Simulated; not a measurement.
# Sc2V: a trial structure relaxed, part 3 of 3

Aim: relax Sc2V from this start, cadmium chloride type (R-3m, No. 166), and see where it ends.

DFT PBE, scalar-relativistic, plane waves, PAW.

## Step 4: Relaxing cell and atoms

Contents of input.yaml:

```yaml
crystal:
  lattice:
    - [1.5977592036, 0.9224667063, 7.0890418714]
    - [-1.5977592036, 0.9224667063, 7.0890418714]
    - [0.0, -1.8449334125, 7.0890418714]
  atoms:
    - { symbol: Sc, position: [0.7677417746, 0.7677417746, 0.7677417746] }
    - { symbol: Sc, position: [0.2322582254, 0.2322582254, 0.2322582254] }
    - { symbol: V, position: [0.0, 0.0, 0.0], spin: 1.61 }
basis:
  ecutwfc: 420
kpoints:
  mp_grid: { grid: [18, 18, 18] }
hamiltonian:
  xc: pbe
scf:
  occupations: { method: gaussian, width: 0.1 }
output:
  forces: true
  stress: true
  eigenvalues: true
  populations: true
  write_density: true
  write_potential: true
  elf: true
  volumetric_format: npy
magnetization:
  spin_polarized: true
relax:
  adjacent_minimum: "off"
  f_tol: 0.01
  max_steps: 80
  cell: { stress_tol: 0.05 }
```

Command:

```console
dft run input.yaml --threads 1 --pin off --max-ram 2560MiB --backend cpu --events-out ev --progress --plain --runs-dir out
```

Output:

```text
Warning: RAYON_NUM_THREADS=1 ignored (pool sized by the plan → 1); use --threads N
basis.fft_grid_basis auto: the FFT boxes are laid along the combinations [[1, -1, 0], [0, 1, 0], [0, -1, 1]] of the cell's own vectors, 3.196, 7.325 and 3.196 Å long. The dense box has 24×50×24 points. Along the cell's own vectors, as sized, it would have 50×50×50, 4.34 times as many. Of the 12 symmetry operations that the crystal satisfies within crystal.symmetry.tolerance (time reversal apart; of a slab, those that keep its plane) the dense box along the cell's own vectors carries 12, and the one as laid loses 8 of those. basis.fft_grid_basis: typed keeps the cell's own vectors: state it where this run's energies or levels are differenced outside the engine with another run's, or held beside a run that keeps those vectors. Those combinations have planes normal to reciprocal vector 3, as the cell's own vectors have. Each planar average written beside output.write_density, output.write_potential has a row for each plane of the box: 24. The volumetric files lie along those combinations, not along the cell's own vectors: a cube or XSF file states them, and fields.json those of NumPy files.
Engine: dft, aarch64-unknown-linux-gnu
Pseudopotentials: kind: paw
Pseudopotential: Sc, paw, valence charge 11, recommended cutoff 420 eV (normal), Sc.paw
Pseudopotential: V, paw, valence charge 13, recommended cutoff 420 eV (normal), V.paw
Functional definition: PBE
  parameter kappa = 0.804
  parameter beta = 0.06672455060314922
  exchange = pbe_x(kappa = kappa, mu = beta*pi^2/3)
  correlation = pbe_c(beta = beta)
Crystal: 3 atoms, lattice volume = 62.690 Å³
Basis set: ecut = 420 eV, 1247 PW (Γ), FFT grids on a1−a2, a2, −a2+a3, exchange–correlation on 48×100×48 points (8 copies of the dense FFT grid, shifted against one another)
Bands: 23, of which v1, the nominal top of the filled ones, is band 18 counted from 1 (17 counted from 0)
Symmetry: 12 space group operations
Space group: R-3m (ITA 166), of the structure as read, at distance tolerance 4.0e-5 Å
Magnetic group: BNS 166.97 (UNI 1327), of the structure as read, at distance tolerance 4.0e-5 Å
k-points: 580 of 5832
Non-local potential: Sc, projectors of the file, l = 0: 3, l = 1: 2, l = 2: 3, l = 3: 1
Non-local potential: V, projectors of the file, l = 0: 3, l = 1: 2, l = 2: 3, l = 3: 1
PAW form: soft (Blöchl's): semilocal exchange-correlation on the pseudo side does not see the compensation charge
PAW one-centre angular grid: Sc, 590 points (default); XC on 64 Gauss nodes
PAW one-centre angular grid: V, 590 points (default); XC on 64 Gauss nodes
Initial density: superposition of atomic densities (chi_scale 0.1, normalization cell)
Starting moments: Σ|m| = 1.61 μB on 1 of 3 sites
Initial wavefunctions: pseudopotential atomic-orbital guess
Functional: x = pbe(κ = 0.804, μ = 0.2195149727645171), c = pbe(β = 0.06672455060314922)
SCF iter   1: F=—  HF=-7183.174142 eV  |F-HF|=—  |Δ(HF+E_count)|=         —  Δρ=2.63e-2 (↑2.63e-2 ↓1.51e-2)  dr2=1.49e0  dr2_m=9.26e-2  M=1.471 μB ∫|m|=1.517 μB  β_m=0.30  ethr=3.10e-3  ⟨swp⟩=3.0  Hψ=90648  notcnv=0
Mixer restart at iter 1: flushing history
preconditioner: auto → Kerker (q_TF=auto, 2.476 Å⁻¹)  [metal: Δε(μ)=0.000 eV  Ē_g=2.889 eV  σ=0.100 eV  W_gap=0.00  n_scr=16 (ndim 8)  ℏωp=15.6 eV  f_vac=0.000  D(μ)=7.12/eV (n_scr^D=94)]
spin=Collinear: Kerker preconditioning applied to the charge; magnetization (m = ρ↑ − ρ↓) channel mixes plain (no charge-response kernel on spin).
SCF iter   2: F=—  HF=-7182.983609 eV  |F-HF|=—  |Δ(HF+E_count)|=   1.91e-1  Δρ=1.64e-2 (↑1.64e-2 ↓1.30e-2)  dr2=1.21e0  dr2_m=4.26e-2  M=1.517 μB ∫|m|=1.562 μB  β_m=0.59  ethr=3.10e-3  ⟨swp⟩=2.0  Hψ=40853  notcnv=0  defer=733
SCF iter   3: F=—  HF=-7183.149490 eV  |F-HF|=—  |Δ(HF+E_count)|=   1.66e-1  Δρ=8.28e-3 (↑8.28e-3 ↓6.35e-3)  dr2=6.08e-1  dr2_m=9.14e-3  M=1.636 μB ∫|m|=1.674 μB  β_m=0.79  ethr=3.10e-3  ⟨swp⟩=2.1  Hψ=38082  notcnv=0  defer=730
SCF iter   4: F=—  HF=-7183.113977 eV  |F-HF|=—  |Δ(HF+E_count)|=   3.55e-2  Δρ=3.02e-3 (↑2.71e-3 ↓3.02e-3)  dr2=8.70e-3  dr2_m=3.63e-3  M=1.863 μB ∫|m|=1.894 μB  β_m=0.84  ethr=1.74e-3  ⟨swp⟩=2.2  Hψ=39794  notcnv=0  defer=709
SCF iter   5: F=—  HF=-7183.134872 eV  |F-HF|=—  |Δ(HF+E_count)|=         —  Δρ=4.82e-3 (↑2.93e-3 ↓4.82e-3)  dr2=1.45e-2  dr2_m=8.06e-3  M=2.037 μB ∫|m|=2.068 μB  β_m=0.84  ethr=2.49e-5  ⟨swp⟩=2.0  Hψ=37083  notcnv=0  defer=669
Mixer restart at iter 5: flushing history
SCF iter   6: F=—  HF=-7183.137814 eV  |F-HF|=—  |Δ(HF+E_count)|=   2.94e-3  Δρ=3.87e-3 (↑3.87e-3 ↓1.88e-3)  dr2=5.90e-3  dr2_m=4.00e-3  M=2.113 μB ∫|m|=2.146 μB  β_m=0.92  ethr=2.49e-5  ⟨swp⟩=2.2  Hψ=48477  notcnv=0  defer=687
SCF iter   7: F=—  HF=-7183.137791 eV  |F-HF|=—  |Δ(HF+E_count)|=   2.28e-5  Δρ=1.73e-3 (↑1.73e-3 ↓9.24e-4)  dr2=5.10e-3  dr2_m=1.50e-4  M=2.128 μB ∫|m|=2.161 μB  β_m=0.80  ethr=1.68e-5  ⟨swp⟩=2.0  Hψ=52902  notcnv=0  defer=673
SCF iter   8: F=—  HF=-7183.137956 eV  |F-HF|=—  |Δ(HF+E_count)|=   1.65e-4  Δρ=3.53e-4 (↑2.47e-4 ↓3.53e-4)  dr2=1.58e-4  dr2_m=2.75e-5  M=2.157 μB ∫|m|=2.191 μB  β_m=0.90  ethr=1.46e-5  ⟨swp⟩=2.0  Hψ=44397  notcnv=0  defer=650
SCF iter   9: F=—  HF=-7183.138072 eV  |F-HF|=—  |Δ(HF+E_count)|=   1.16e-4  Δρ=2.18e-4 (↑2.18e-4 ↓1.37e-4)  dr2=2.38e-5  dr2_m=1.57e-5  M=2.162 μB ∫|m|=2.196 μB  β_m=0.95  ethr=4.53e-7  ⟨swp⟩=2.0  Hψ=33895  notcnv=0  defer=648
SCF iter  10: F=—  HF=-7183.138142 eV  |F-HF|=—  |Δ(HF+E_count)|=   7.04e-5  Δρ=1.56e-4 (↑1.56e-4 ↓6.97e-5)  dr2=1.04e-5  dr2_m=6.43e-6  M=2.175 μB ∫|m|=2.208 μB  β_m=0.97  ethr=6.81e-8  ⟨swp⟩=2.0  Hψ=36803  notcnv=0  defer=648
SCF iter  11: F=—  HF=-7183.138161 eV  |F-HF|=—  |Δ(HF+E_count)|=   1.91e-5  Δρ=5.70e-5 (↑3.04e-5 ↓5.70e-5)  dr2=1.10e-5  dr2_m=2.35e-7  M=2.184 μB ∫|m|=2.217 μB  β_m=0.99  ethr=2.98e-8  ⟨swp⟩=2.1  Hψ=44528  notcnv=0  defer=647
SCF iter  12: F=—  HF=-7183.138163 eV  |F-HF|=—  |Δ(HF+E_count)|=   1.76e-6  Δρ=4.00e-5 (↑4.00e-5 ↓3.50e-5)  dr2=6.60e-6  dr2_m=5.03e-8  M=2.186 μB ∫|m|=2.218 μB  β_m=0.98  ethr=2.98e-8  ⟨swp⟩=2.0  Hψ=31152  notcnv=0  defer=647
SCF iter  13: F=—  HF=-7183.138164 eV  |F-HF|=—  |Δ(HF+E_count)|=   4.20e-7  Δρ=5.66e-6 (↑2.55e-6 ↓5.66e-6)  dr2=8.23e-8  dr2_m=2.78e-9  M=2.187 μB ∫|m|=2.219 μB  β_m=0.96  ethr=1.89e-8  ⟨swp⟩=2.0  Hψ=32107  notcnv=0  defer=647
iter 14 did not close the SCF: its close was put off until two iterations running show no level that it waits for move by more than its bar (scf_convergence_deferred on its scf_iter line)
SCF iter  14: F=-7183.138164 eV  HF=-7183.138164 eV  |F-HF|=1.11e-8  |Δ(HF+E_count)|=   1.20e-8  Δρ=1.36e-6 (↑1.13e-6 ↓1.36e-6)  dr2=1.18e-8  dr2_m=4.69e-11  M=2.187 μB ∫|m|=2.219 μB  β_m=0.98  ethr=2.35e-10  ⟨swp⟩=6.6  Hψ=134261  notcnv=0
iter 15 did not close the SCF: its close was put off until two iterations running show no level that it waits for move by more than its bar (scf_convergence_deferred on its scf_iter line)
SCF iter  15: F=-7183.138164 eV  HF=-7183.138164 eV  |F-HF|=7.15e-10  |Δ(HF+E_count)|=  2.66e-10  Δρ=4.09e-7 (↑4.09e-7 ↓2.77e-7)  dr2=7.67e-10  dr2_m=4.16e-12  M=2.187 μB ∫|m|=2.219 μB  β_m=0.99  ethr=3.37e-11  ⟨swp⟩=4.0  Hψ=105913  notcnv=0
SCF iter  16: F=-7183.138164 eV  HF=-7183.138164 eV  |F-HF|=5.46e-12  |Δ(HF+E_count)|=  3.00e-11  Δρ=4.32e-8 (↑4.32e-8 ↓2.91e-8)  dr2=5.61e-12  dr2_m=1.04e-13  M=2.187 μB ∫|m|=2.219 μB  ethr=2.19e-12  ⟨swp⟩=3.2  Hψ=97307  notcnv=0
SCF 1 converged in 16 iterations: F = -7183.138164 eV  dr2 = 5.61e-12
relax step   1: F+E_penalty+E_count = -7183.13816358 eV  Δ(F+E_penalty+E_count) = +0.000e0 eV  max|allowed force component| = 7.169e-3 eV/Å  Δτ_max = 0.0000 Å  P = +0.238 GPa  Ω = 62.690 Å³  (16 SCF iters, accepted)
[... 15 lines left out ...]
relax step   2: F+E_penalty+E_count = -7183.13816574 eV  Δ(F+E_penalty+E_count) = -2.160e-6 eV  max|allowed force component| = 9.163e-3 eV/Å  Δτ_max = 0.0013 Å  P = -0.165 GPa  Ω = 63.090 Å³  energy of the carried Pulay correction = -8.460e-5 eV  (8 SCF iters, dr2 threshold 1.87e-7 eV, accepted)
[... 11 lines left out ...]
relax step   3: F+E_penalty+E_count = -7183.13831357 eV  Δ(F+E_penalty+E_count) = -1.478e-4 eV  max|allowed force component| = 2.695e-4 eV/Å  Δτ_max = 0.0020 Å  P = -0.004 GPa  Ω = 62.919 Å³  energy of the carried Pulay correction = -4.845e-5 eV  (7 SCF iters, dr2 threshold 7.85e-8 eV, accepted)
[... 12 lines left out ...]
relax step   4: F+E_penalty+E_count = -7183.13836223 eV  Δ(F+E_penalty+E_count) = -4.866e-5 eV  max|allowed force component| = 4.141e-4 eV/Å  Δτ_max = 0.0000 Å  P = -0.004 GPa  Ω = 62.919 Å³  stress off target by 1.50e-2 GPa  SCF on the basis re-selected at this cell (its energy is not comparable with the rows above)  (8 SCF iters)
basis re-selected at this cell: Δ(F+E_penalty+E_count) = -4.866e-5 eV, ΔP = -0.000 GPa vs the last step (what re-selecting the basis moved, of the pressure what is left beyond the Pulay correction that the steps carried, after the strain that the cell walked since its last selection, with what the two solves' SCF thresholds leave and, on support functions, any second-order correction that the steps lacked; it is no measure of the basis error at this ecutwfc). This SCF's stress stands 1.50e-2 GPa from its target on what of the cell is left free (relax.cell.stress_tol is 5.00e-2 GPa) and its largest allowed force component is 4.14e-4 eV/Å (relax.f_tol is 1.00e-2 eV/Å): within both
SCF converged after 8 iterations
Magnetization: 2.2017 μB (18.6008 up, 16.3992 down)
Absolute magnetization: 2.2347 μB (∫|ρ↑−ρ↓|, with the PAW one-centre terms)
Spin contamination: 0.0583 ħ² per cell (⟨S²⟩ above its minimum at these occupations)
Per-site moments (μB) at R_I (Å): [(0.1425518438741393, 1.169661409315173), (0.14255184387413933, 1.1696614093151734), (1.4825078756244208, 1.169661409315173)]
Free energy (F): -7183.138362 eV
Harris-Foulkes:  -7183.138362 eV  (|F-HF|=9.09e-13)
Internal energy: -7183.118763 eV  (E = F + TS)
E sigma→0 (E₀):  -7183.128562 eV
Entropy (-TS):   -0.019599 eV (-6.533 meV/atom)
Fermi energy:    10.802764 eV
--- Per-component energies (eV) ---
  E_band       = -519.910499
  E_kinetic    = 856.138117
  E_local      = -2948.127476  (includes V_loc(G=0)·N_el)
  E_nonlocal   = 124.190806
  E_hartree    = 1150.893053
  E_xc         = -337.713894
  E_vxc        = -421.757606  (∫ρ·V_xc dr)
  E_paw        = -3025.316140  (= ΣΔE_a)
  E_vpaw       = -432.140762  (= ΣTr[D̂ρ^β])
  E_aug_tail   = 0.000276  (compensation charges beyond the density's cutoff)
  E_ewald      = -3003.183506
  E_smearing   = -0.019599  (= −TS)
  E_closure    = 0.000000  (closes the sum)
  Σ components = -7183.138362   (vs F -7183.138362, Δ=0.00e0)
--- Forces (eV/Å), atoms counted from 1 ---
  atom   1  Sc    -0.00000000     0.00000000     0.00041412
  atom   2  Sc     0.00000000    -0.00000000    -0.00041412
  atom   3  V      0.00000000     0.00000000    -0.00000000
  max |Σ_I F_I| component: 9.25e-18 eV/Å
--- Stress (GPa, compression-positive) ---
        0.001367      -0.000000      -0.000000
       -0.000000       0.001367      -0.000000
       -0.000000      -0.000000      -0.015010
  P = ⅓ Tr σ = -0.0041 GPa (-0.041 kbar)
--- Band table (eV; the first three rows and the last of 1160) ---
  k-point 0 ↑: bands = ["-53.6074", "-38.4148", "-38.3936", "-27.4356", "-27.4356", "-27.3873", "-17.1567", "-16.9729", "-16.8628", "-16.8628", "-16.8437", "-16.8437", "5.1012", "7.8832", "8.0301", "10.4403", "10.4403", "10.4583", "11.0271", "11.0271", "12.4195", "12.5214", "12.5214"]
  k-point 1 ↑: bands = ["-53.6070", "-38.4132", "-38.3922", "-27.4390", "-27.4364", "-27.3869", "-17.1537", "-16.9732", "-16.8736", "-16.8657", "-16.8552", "-16.8460", "5.1740", "7.9143", "8.1125", "10.3904", "10.4384", "10.4622", "10.9676", "11.0397", "12.3503", "12.4150", "12.5735"]
  k-point 2 ↑: bands = ["-53.6059", "-38.4083", "-38.3881", "-27.4489", "-27.4388", "-27.3856", "-17.1451", "-16.9751", "-16.9038", "-16.8881", "-16.8740", "-16.8528", "5.3891", "8.0212", "8.3313", "10.2476", "10.3901", "10.5182", "10.8231", "11.0822", "12.1441", "12.3696", "12.7253"]
  k-point 579 ↓: bands = ["-52.2138", "-38.3058", "-38.2824", "-26.0869", "-26.0869", "-25.9311", "-17.0421", "-16.8890", "-16.7446", "-16.7446", "-16.7278", "-16.7278", "6.2281", "6.5049", "9.0508", "11.4493", "11.6377", "11.6377", "11.9743", "11.9743", "12.6042", "12.8350", "12.8350"]
--- Relaxed structure (3 steps of the walk, 3 accepted, 1 SCFs on fresh bases) ---
  F+E_penalty+E_count = -7183.13836223 eV   max|allowed force component| = 4.141e-4 eV/Å   (the final SCF, on the basis selected at the relaxed cell)
  cell:  # Å, volume = 62.9191 Å³
    - [1.6005934277231493, 0.9241030463757739, 7.089732776560153]
    - [-1.6005934277231493, 0.9241030463757739, 7.089732776560153]
    - [2.752021099059892e-35, -1.8482060927015433, 7.089732776566671]
  atoms:
    - { symbol: Sc, position: [0.7677729917429588, 0.7677729917429588, 0.7677729917429587] }
    - { symbol: Sc, position: [0.23222700825704126, 0.23222700825704126, 0.23222700825704123] }
    - { symbol: V, position: [6.797359092425055e-21, 6.797359092425052e-21, 6.797359092609273e-21] }
--- Löwdin populations: 3 sites ---
  site symbol       q [e]    m [muB]
     0     Sc     10.8860     0.2012
     1     Sc     10.8860     0.2012
     2      V     12.8297     1.7142
  spilling = 0.011381 (of n_electrons = 35.000000)
```

It took 9.8 min on 1 thread of Arm Neoverse V1, shared host; peak memory 1.4 GiB.

The steps of the relaxation:

```
step  energy from step 1 (eV/cell)  largest force component (eV/Å)  pressure (GPa)  volume (Å³)
   1                        0.0000                          0.0072            0.24        62.69
   2                        0.0000                          0.0092           -0.16        63.09
   3                       -0.0001                          0.0003            0.00        62.92
   4                       -0.0002                          0.0004            0.00        62.92
```

Step 1 is the start. Step 4 repeats the geometry before it on a plane-wave basis chosen anew for that cell, so its energy need not be comparable with the rows above.

Lengths and angles in the start's conventional setting:

|  | before | after | change |
| --- | --- | --- | --- |
| a (Å) | 3.196 | 3.201 | +0.2 % |
| b (Å) | 3.196 | 3.201 | +0.2 % |
| c (Å) | 21.267 | 21.269 | 0.0 % |
| volume (Å³/atom) | 20.90 | 20.97 | +0.4 % |
| shortest distance (Å) | 2.833 | 2.836 | +0.1 % |
| space group (0.01 Å) | R-3m | R-3m | same |

The run keeps the 12 symmetry operations of the start, so it could not have lowered the symmetry.

Site by site:

```tsv
atom	moment in the atom's sphere (μB)	Löwdin electrons
Sc1	0.14	10.89
Sc2	0.14	10.89
V3	1.48	12.83
```

The Löwdin counts miss 0.40 of the 35 electrons, which the atomic orbitals do not span, so they are no charges.

Axes a, b and c in the maps are those of this run's conventional cell (a, b, c = 3.201, 3.201, 21.269 Å).

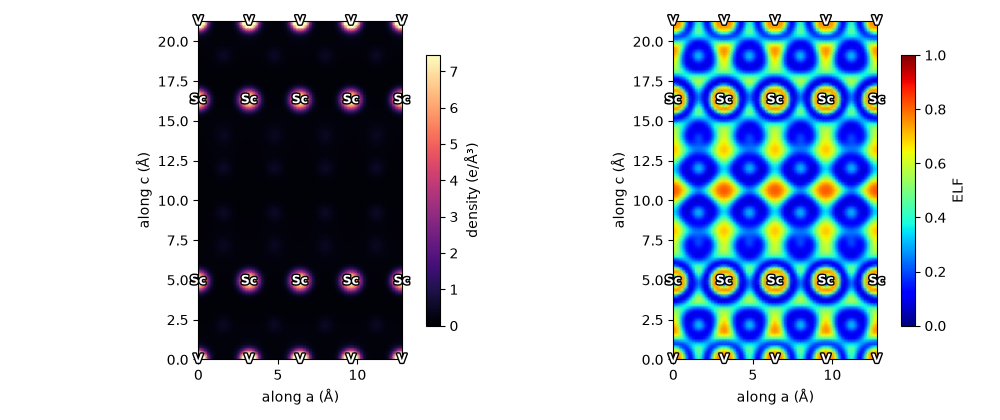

Density (left) and ELF (right) in a lattice plane of the grid's cell (edges 3.20 and 21.27 Å, at 0.000 of the third edge), which holds Sc and V. Only atoms in the plane are labelled; the density scale stops at 7.45 e/Å³. Both are smooth fields of the valence electrons: close to the nuclei they are not physical.

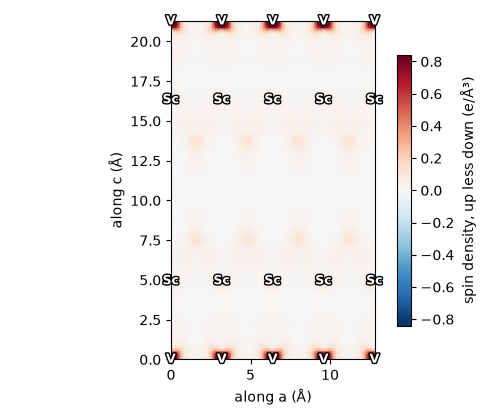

Spin density in a lattice plane of the grid's cell (edges 3.20 and 21.27 Å, at 0.000 of the third edge), which holds Sc and V.

The highest ELF values outside the cores: 0.81 between the atoms, 2.3 Å from Sc.

## Step 5: Results

This closing draws on all 3 parts. Changes of volume or cell count from the first structure of part 1.

Formation energies count from the elements, computed with the same settings in runs not shown here.

```
                          quantity                                                                        value
               cell (conventional)  a = 3.201 Å, b = 3.201 Å, c = 21.269 Å, α = 90.00°, β = 90.00°, γ = 120.00°
                       space group                                                               R-3m (No. 166)
                            volume                                                                20.97 Å³/atom
                   gap on the mesh                                                                 none (metal)
formation energy from the elements                                                               +0.301 eV/atom
                    largest moment                                                                      1.48 μB
```

The space group stayed R-3m, and from the first guess the volume went from 17.76 to 20.97 Å³/atom. The formation energy of +0.30 eV/atom is positive, so the elements lie lower than this structure; another structure of the compound can lie lower.
